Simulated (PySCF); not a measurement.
**C3H15N3Si2 (SMILES CC(C)N[SiH2]N[SiH2]N): density, localisation and related maps**

The calculation's input:

```
{"job": {"kind": "nmr", "xc": "PBE0", "basis": "pcSseg-1"}, "charge": 0, "multiplicity": 1}
C     -3.028938     1.195971    -0.577271
C     -2.156285    -0.059013    -0.562990
C     -2.787192    -1.144181     0.312106
N     -0.823164     0.279879    -0.125375
Si     0.561172    -0.638233    -0.557021
N      1.866981     0.211851     0.188849
Si     3.533655    -0.259628     0.183010
N      4.515993     0.728915     1.198225
H     -2.577588     1.956016    -1.209261
H     -3.125063     1.595605     0.430662
H     -4.021895     0.967601    -0.955753
H     -2.060844    -0.442442    -1.583535
H     -2.875469    -0.793229     1.338770
H     -3.777673    -1.403886    -0.053056
H     -2.163301    -2.033876     0.303314
H     -0.840160     0.679888     0.802536
H      0.647440    -2.021370    -0.066353
H      0.600508    -0.637785    -2.025088
H      1.697451     1.195637     0.328311
H      4.129998    -0.145370    -1.150183
H      3.587253    -1.611147     0.728912
H      4.309644     0.760702     2.183255
H      4.782723     1.645080     0.878016
```

Command:

```sh
OMP_NUM_THREADS=1 python probes_run.py task.json out
```

Geometry: GFN2-xTB.

All numbers below come from PBE0/pcSseg-1, SCF density, gas phase, non-relativistic in PySCF.

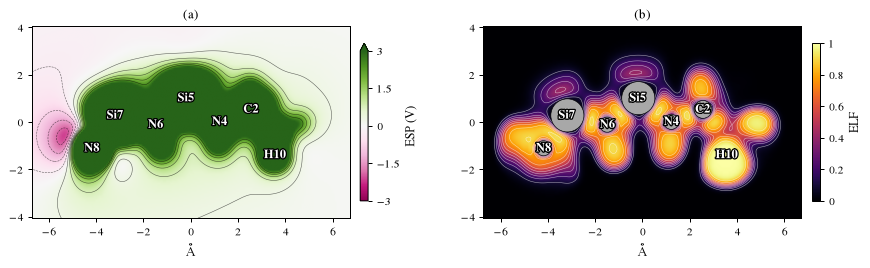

Figure 1. (a) electrostatic potential; (b) ELF on the plane of atoms C2, N4 and Si5. Grey discs cover the atomic cores in the ELF map.

Question: Interpret the plot.

Answer: Atoms in the plane: C, N, Si and H. C–N (1.44 Å): the ELF peaks at about 0.90 between the atoms: localised, covalent bonding. Si–N (1.72 Å): the ELF peaks at about 0.90 between the atoms, as expected for a shared but strongly polarised pair. The ELF also peaks beside N8, away from the bonds: lone-pair regions. In this plane, outside the dense part of the molecule, the potential is most negative (−2.1 V) near N8.

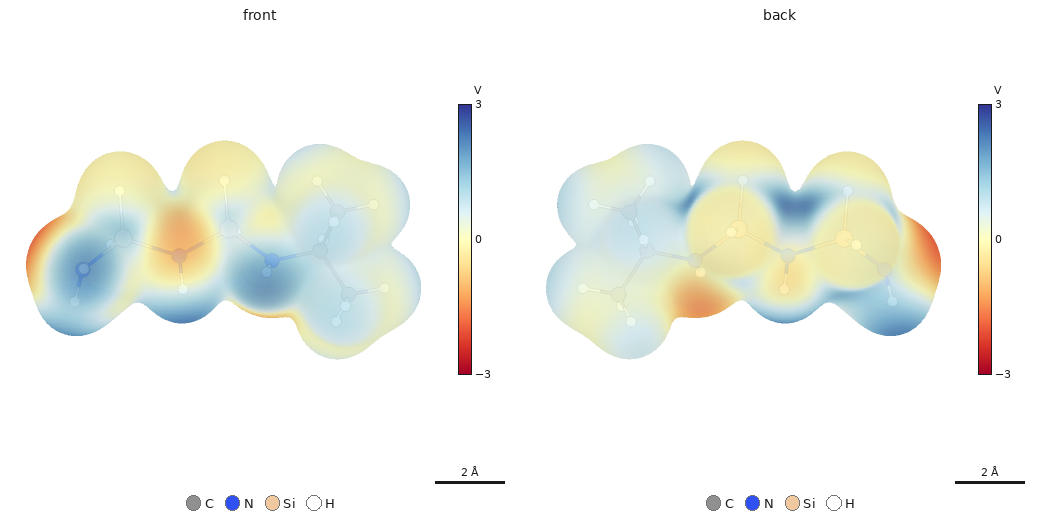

Figure 2. The electrostatic potential painted on the density surface at 0.004 e/bohr³, seen from the front and from behind; red is negative and blue positive.

Question: Describe the electrostatic potential map.

Answer: The most negative region (about −1.7 V) lies over N8, the most positive (about +2.2 V) over Si5, Si7, H19 and H23. N8 is a likely acceptor of a hydrogen bond.

Question: How polar is the molecule by this calculation?

Answer: Its dipole moment is 2.52 D.

Cost: the PBE0/pcSseg-1 NMR shielding run behind this (23 atoms in its input) took 1.7 min (wall time) on one thread of Arm Neoverse N1, with a peak memory of 1.1 GiB. The host was shared with other jobs.
